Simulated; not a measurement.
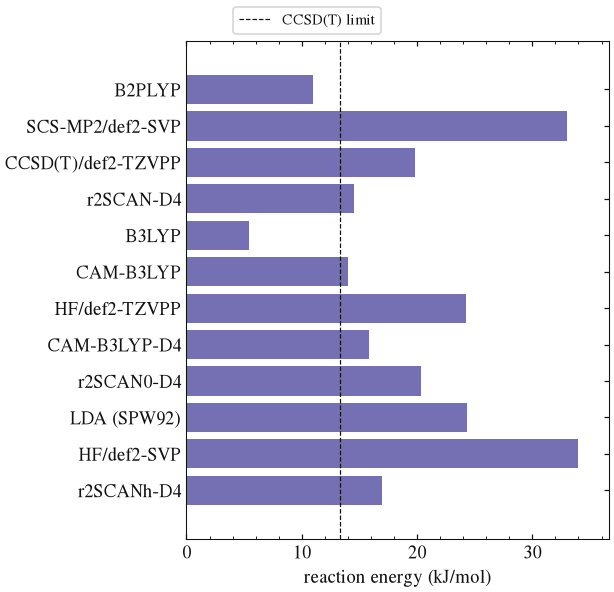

Electronic reaction energy of C₂H₂F₃I (FC(F)(F)CI) + SnH₄ ([SnH4]) → CH₃F₃Sn (F[C](F)(F)[SnH3]) + CH₃I (CI) (SMILES in brackets) at several levels (functionals in def2-TZVPP unless a basis is named), isolated molecules at PBE0-D4 triple-zeta geometries, minima by their frequencies, no zero-point or thermal terms. The line is frozen-core CCSD(T) at the basis limit (MP2 extrapolated from triple and quadruple zeta, plus CCSD(T) less MP2 in a smaller set). B2PLYP holds a correlation term that converges slowly with the basis, so part of the distance to the limit is basis error. No dispersion term is added to B2PLYP, B3LYP and CAM-B3LYP. The distance of SCS-MP2/def2-SVP, CCSD(T)/def2-TZVPP and HF/def2-SVP to the limit includes basis error. Core potentials past Kr. The limit lies 6.5 kJ/mol from CCSD(T)/def2-TZVPP, so the line itself is uncertain by a part of that.

> What range do the values span, the line included?

From 5.4 kJ/mol (B3LYP) to 34.0 kJ/mol (HF/def2-SVP).

> What do zero-point energy and temperature add?

Zero-point change 4.0 kJ/mol; at 298.15 K and 1 bar the CCSD(T) limit plus thermal terms gives an enthalpy of reaction of 18.9 and a free energy of 11.7 kJ/mol (harmonic PBE0-D4 modes, ideal gas).

Caveats: outer-core shells are correlated without core-valence functions, which makes the correlated values less sure; spin-orbit coupling is left out, and with Sn and I it can shift these values.
